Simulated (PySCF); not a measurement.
C$_{4}$H$_{11}$B$_{2}$ClO: NMR shielding calculation

- system: C$_{4}$H$_{11}$B$_{2}$ClO
- method: GIAO PBE0/pcSseg-1 NMR shielding, non-relativistic, gas phase (PySCF 2.14.0)

The geometry comes from this level: GFN2-xTB, NEB image 8 of 0 to 8. It belongs to a series of runs on one base structure; here: NEB image 8 of 0 to 8. Figures and captions count atoms from 1; the log counts them from 0 in places.

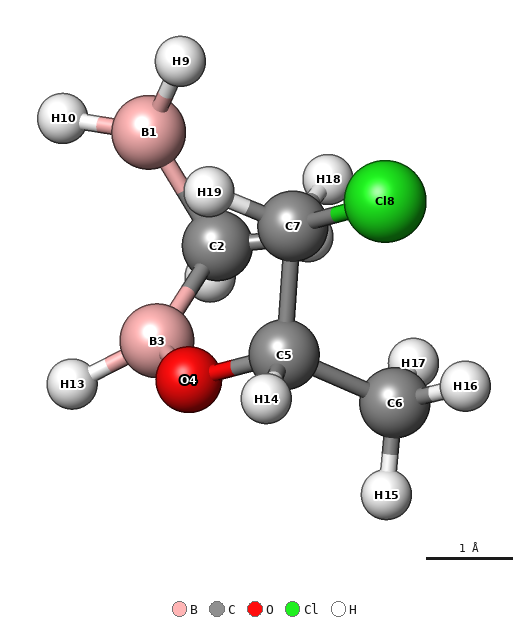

*The structure (ball-and-stick view, seen at a tilt; atoms are numbered from 1 in the order of the input).*

Bond lengths as drawn: B–C 1.56 to 1.61 Å, B–H 1.17 to 1.18 Å, B–O 1.33 Å, C–C 1.53 Å, C–Cl 1.78 Å, C–H 1.09 to 1.10 Å and C–O 1.41 Å.

Input file:
```
{"job": {"kind": "nmr", "xc": "PBE0", "basis": "pcSseg-1", "pop": false}, "charge": 0, "multiplicity": 1}
B      2.075600    -1.668100     0.523500
C      1.232200    -1.121800    -0.667800
B      1.332400     0.481900    -0.616800
O      0.447900     1.357100    -0.159500
C     -0.847100     1.200400     0.387700
C     -1.858100     0.779000    -0.675600
C     -0.833700     0.239600     1.579200
Cl    -2.324700     0.422800     2.529700
H      1.563300    -1.978800     1.530500
H      3.239600    -1.739800     0.432900
H      1.669600    -1.414900    -1.621700
H      0.197400    -1.458000    -0.648600
H      2.306300     1.001000    -1.022800
H     -1.119500     2.199700     0.758600
H     -1.868900     1.509100    -1.480700
H     -2.849200     0.722700    -0.233600
H     -1.597900    -0.190900    -1.090800
H     -0.780200    -0.799500     1.261500
H      0.005100     0.467800     2.237200
```

The first line tells a small driver script what to run in PySCF; the rest is the geometry in Å.

Hardware: 1 CPU thread, shared host.

Run as:
```bash
OMP_NUM_THREADS=1 python <driver script> task.json out
```

The program's output:
```
coarse grid: 16048 points
cycle   1  E = -743.4921598251  dE =  7.165e-01  |g| = 6.427e-01  |ddm| = 3.662e+00
cycle   2  E = -743.4249191551  dE =  6.724e-02  |g| = 8.971e-01  |ddm| = 1.158e+00
cycle   3  E = -743.5747693747  dE = -1.499e-01  |g| = 1.365e-01  |ddm| = 7.435e-01
cycle   4  E = -743.5782901140  dE = -3.521e-03  |g| = 3.792e-02  |ddm| = 1.258e-01
cycle   5  E = -743.5786052460  dE = -3.151e-04  |g| = 8.427e-03  |ddm| = 3.426e-02
cycle   6  E = -743.5786216322  dE = -1.639e-05  |g| = 2.665e-03  |ddm| = 9.273e-03
cycle   7  E = -743.5786232700  dE = -1.638e-06  |g| = 7.513e-04  |ddm| = 2.887e-03
final grid: 149296 points
cycle   8  E = -743.6352405981  dE = -8.373e-05  |g| = 1.272e-02  |ddm| = 4.198e-02
cycle   9  E = -743.6352071505  dE =  3.345e-05  |g| = 1.844e-02  |ddm| = 2.142e-02
cycle  10  E = -743.6352748807  dE = -6.773e-05  |g| = 2.106e-03  |ddm| = 1.297e-02
cycle  11  E = -743.6352757201  dE = -8.394e-07  |g| = 4.532e-04  |ddm| = 1.945e-03
cycle  12  E = -743.6352757611  dE = -4.104e-08  |g| = 1.195e-04  |ddm| = 5.142e-04
cycle  13  E = -743.6352757642  dE = -3.107e-09  |g| = 4.289e-05  |ddm| = 1.633e-04
cycle  14  E = -743.6352757646  dE = -4.341e-10  |g| = 8.731e-06  |ddm| = 4.043e-05
```

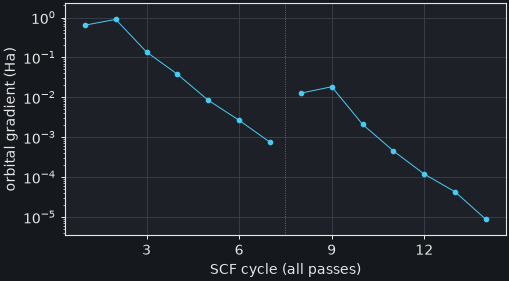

*Convergence of the self-consistent field: orbital gradient against the SCF cycle. The dotted line marks the change from a coarse to the final integration grid.*

The first 7 cycles use a coarse grid, the final grid takes over at cycle 8, and the field converges after 14 cycles in all.

```
converged SCF energy = -743.6352757646

GIAO shielding tensors (ppm)
atom      isotropic    diamagn.    paramagn.     s11        s22        s33       span
  0 B       13.928     192.669    -178.741    -65.379    -27.804    134.969    200.349
  1 C      138.083     259.946    -121.863     67.876    147.976    198.397    130.521
  2 B       56.402     194.429    -138.027     13.438     54.433    101.334     87.895
  3 O       86.941     394.934    -307.993    -86.648     31.644    315.827    402.475
  4 C      107.804     243.391    -135.588     81.918     89.599    151.894     69.977
  5 C      165.424     249.716     -84.293    153.189    157.946    185.136     31.947
  6 C      132.798     249.523    -116.725    106.786    135.275    156.334     49.548
  7 Cl     868.033    1145.685    -277.652    709.784    815.041   1079.274    369.490
  8 H       23.896      30.113      -6.217     15.204     26.474     30.010     14.806
  9 H       23.694      29.426      -5.732     16.601     26.842     27.637     11.036
 10 H       28.821      30.932      -2.112     25.669     28.331     32.462      6.793
 11 H       29.193      36.097      -6.904     26.454     29.792     31.332      4.878
 12 H       26.536      30.720      -4.184     24.074     26.801     28.734      4.660
 13 H       27.166      30.072      -2.906     23.473     27.786     30.239      6.766
 14 H       30.109      29.525       0.584     26.380     27.219     36.728     10.348
 15 H       29.796      29.274       0.522     24.257     30.377     34.755     10.498
 16 H       30.300      32.052      -1.752     26.434     29.554     34.912      8.478
 17 H       27.581      32.147      -4.566     21.594     27.080     34.070     12.476
 18 H       28.151      30.702      -2.551     22.458     28.887     33.109     10.651
```

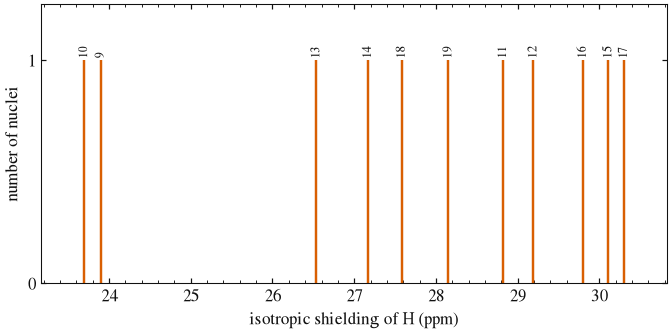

*Isotropic shieldings of the hydrogen nuclei in this fixed geometry, labelled by atom number; shielding grows to the right, so chemical shift grows to the left.*

The least shielded is H10 (23.7 ppm), the most shielded H17 (30.3 ppm).

Key numbers:

- outcome: converged
- total energy: −743.635276 hartree
- HOMO: −8.25 eV
- LUMO: −1.67 eV
- dipole moment: 1.26 D
- isotropic shielding, B: 13.9 to 56.4 ppm
- isotropic shielding, C: 107.8 to 165.4 ppm
- isotropic shielding, O: 86.9 ppm
- isotropic shielding, Cl: 868.0 ppm
- isotropic shielding, H: 23.7 to 30.3 ppm
- wall time: 53 s
- peak memory: 0.93 GiB

Hardware: one thread of AMD EPYC. The machine was shared with other jobs.
